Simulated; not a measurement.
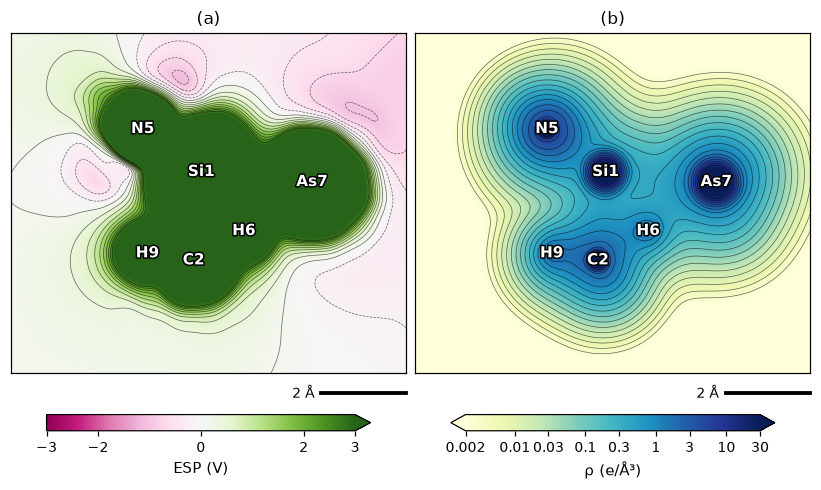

The picture shows: CH$_{7}$NSi···H···AsH$_{2}$. (a) electrostatic potential; (b) total electron density on the plane of atoms Si1, C2 and H9.

A transition-state structure; geometry: PBE0-D4/def2-TZVP.

Computed with an electronic-structure code, RKS PBE0-D4/def2-TZVPP.

Input

```
crystal:
  periodic: [false, false, false]
  atoms:
    - {symbol: Si, position_ang: [-0.067761, 0.312175, -0.659185]}
    - {symbol: C, position_ang: [0.148172, -1.297323, 0.666213]}
    - {symbol: H, position_ang: [1.393968, 0.599692, -0.622815]}
    - {symbol: H, position_ang: [-1.539960, 0.363133, -0.434763]}
    - {symbol: N, position_ang: [-0.156636, 0.067774, -2.352237]}
    - {symbol: H, position_ang: [0.063532, 0.029003, 1.034389]}
    - {symbol: As, position_ang: [-0.071228, 1.974592, 1.378343]}
    - {symbol: H, position_ang: [1.104183, -1.462739, 1.164687]}
    - {symbol: H, position_ang: [0.138097, -1.940129, -0.225448]}
    - {symbol: H, position_ang: [-0.692689, -1.607307, 1.288110]}
    - {symbol: H, position_ang: [-1.022951, -0.065137, -2.848740]}
    - {symbol: H, position_ang: [0.649740, 0.068612, -2.955736]}
    - {symbol: H, position_ang: [1.138694, 1.568421, 2.212235]}
    - {symbol: H, position_ang: [-1.085160, 1.389435, 2.354948]}
basis:
  gaussian: {orbitals: def2-TZVPP}
hamiltonian: {xc: pbe0, dispersion: d4}
output: {orbitals: {seedname: orbitals}}
```

Run with:

```sh
dft run in.yaml --threads 8 --pin off --events-out ev --progress --plain --max-ram 19148MiB
```

**What does the map show?**

- The plane passes through Si, C, N, H and As nuclei.
- C2···H6 (1.38 Å): the density falls to about 0.95 e/Å³ on the way.
- Si–N (1.71 Å): the density is about 1.1 e/Å³ at the midpoint.
- C–Si (2.10 Å): ρ is about 0.59 e/Å³ halfway, with its minimum of 0.5 e/Å³ about 1.3 Å from C.
- C–H (1.10 Å): ρ is about 1.9 e/Å³ halfway.
- Outside the dense part of the complex the potential is most negative (−1.1 V) near N5.

The PBE0-D4/def2-TZVPP run behind this (14 atoms in its input) took 5.5 s of wall time on 8 threads of Arm Neoverse V1. The host was shared, so the time is rough. The program was a development build.
